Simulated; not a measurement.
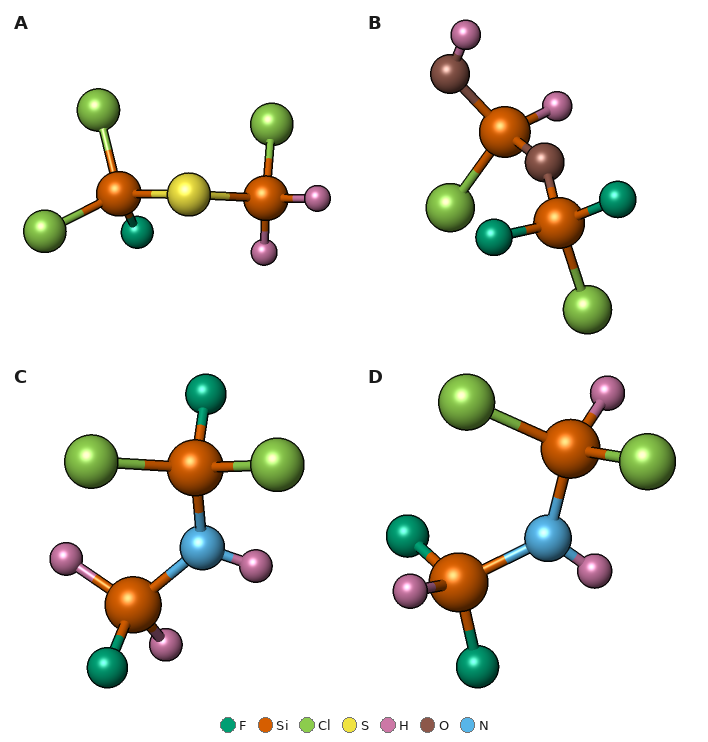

```sh
dft run in.yaml --threads 2 --pin off --events-out ev --progress --plain --max-ram 32768MiB --backend cuda --devices 0, --max-vram 18GiB
```

```yaml
crystal:
  periodic: [false, false, false]
  atoms:
    - {symbol: F, position_ang: [-1.422614, -2.330642, 0.665743]}
    - {symbol: Si, position_ang: [-1.017121, -1.135894, -0.295097]}
    - {symbol: F, position_ang: [-0.453069, -1.773386, -1.629585]}
    - {symbol: N, position_ang: [0.193821, -0.267767, 0.539633]}
    - {symbol: Si, position_ang: [1.015758, 1.163280, 0.106449]}
    - {symbol: Cl, position_ang: [0.807724, 2.581192, 1.560116]}
    - {symbol: Cl, position_ang: [0.168171, 1.807992, -1.632541]}
    - {symbol: H, position_ang: [-2.208135, -0.355580, -0.644415]}
    - {symbol: H, position_ang: [0.453768, -0.672525, 1.430924]}
    - {symbol: H, position_ang: [2.461677, 0.983330, -0.101237]}
basis:
  gaussian: {orbitals: "def2-QZVPP.json"}
correlation: {method: mp2}
```

Which picture belongs to the input above?

Answer. D. The file holds Cl2F2H3NSi2, `F[SiH](F)N[SiH](Cl)Cl`.

Timing: 4 timed runs behind this (inputs of 9 to 10 atoms) took 7.5 s to 2 min of wall time each, on one NVIDIA H100 GPU, with 2 threads of AMD EPYC 7R13. Of these: MP2/def2-QZVPP single point, 7.5 s. The hosts and some GPUs were shared, and the program was a development build.
